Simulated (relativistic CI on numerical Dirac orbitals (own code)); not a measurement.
# Pt²⁺: relativistic CI calculation

Pt²⁺. Computed at this level: Dirac-Coulomb-Breit CI, KLI orbitals optimised for each configuration, model QED (radiative potential, 1s self-energy scaled to tabulated hydrogen-like ionisation energies), valence Slater integrals scaled by 0.9, Kramers-Heisenberg scattering through one core-hole configuration in a parametric crystal field (relativistic CI on numerical Dirac orbitals, in-house).

**The input**
```
atom Pt  Z=78  charge=2  electrons=76
nucleus A=195  rms_radius_fm=5.4270
hamiltonian dirac-coulomb  breit=on  qed=on  c_scale=1
orbitals kli  potential=per-configuration
slater_scale 0.9
correlation none
mixing on
configurations
  [Xe] 4f14 5d8
  [Kr] 4d10 4f14 5s2 5p5 5d9
end
rixs O2,3 T=80 core_hole_width=0.6
crystal_field Oh 10Dq=12450
```

Hardware: 1 CPU thread, shared host.

The run was one of a batch that the task file lists, launched with:
```bash
python <driver script> task.json out
```

The program writes its results to a structured record and prints no log; tables and figures of this report are taken from that record.

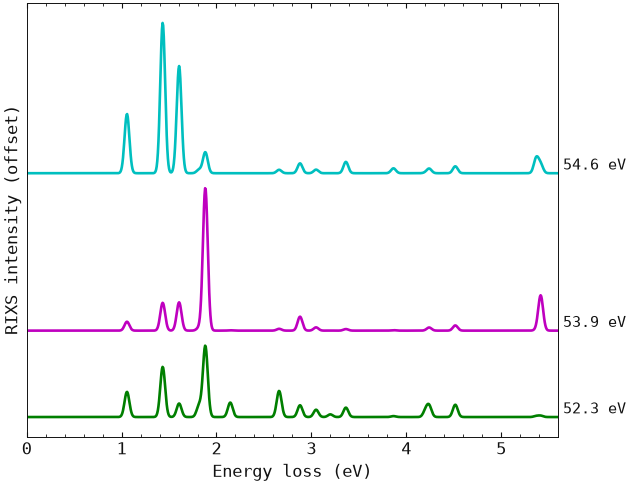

*Resonant inelastic X-ray scattering at the O₂,₃ edge of Pt²⁺, [Xe] 4f¹⁴ 5d⁸, in a field of Oh symmetry with 10Dq = 12,450 cm⁻¹, for three incident energies; the elastic line is left out and the lowest final levels are broadened by a Gaussian of 0.06 eV. Computed by the Kramers–Heisenberg formula on Dirac–Coulomb–Breit multiplets, Slater integrals scaled by 0.9, 80 K, core-hole width 0.6 eV, all polarisations summed.*

At 52.3 eV the curve peaks at 1.1, 1.4, 1.6, 1.9, 2.1, 2.7, 2.9, 3.4, 4.2 and 4.5 eV; among the strongest single levels are 1.88 eV (T₂, S = 0.9, 47 %), 1.43 eV (T₁, S = 1.0, 33 %) and 2.66 eV (T₁, S = 1.0, 17 %). At 53.9 eV the curve peaks at 1.4, 1.6, 1.9, 2.9 and 5.4 eV; among the strongest single levels are 1.88 eV (T₂, S = 0.9, 95 %), 5.42 eV (T₂, S = 0.3, 23 %) and 1.61 eV (E, S = 0.7, 19 %). At 54.6 eV the curve peaks at 1.1, 1.4, 1.6, 1.9, 3.4 and 5.4 eV; among the strongest single levels are 1.43 eV (T₁, S = 1.0, 100 %), 1.61 eV (E, S = 0.7, 71 %) and 1.06 eV (E, S = 0.7, 39 %). Percentages refer to the strongest inelastic level of all.

**Key numbers**

- outcome: converged

**Remarks**

To bear in mind: free-ion energies: absolute edge positions are off by a few eV from solids; atomic spin-orbit and Slater integrals without covalency; the configuration is the one typed, which at low charge need not be the free ion's ground configuration.
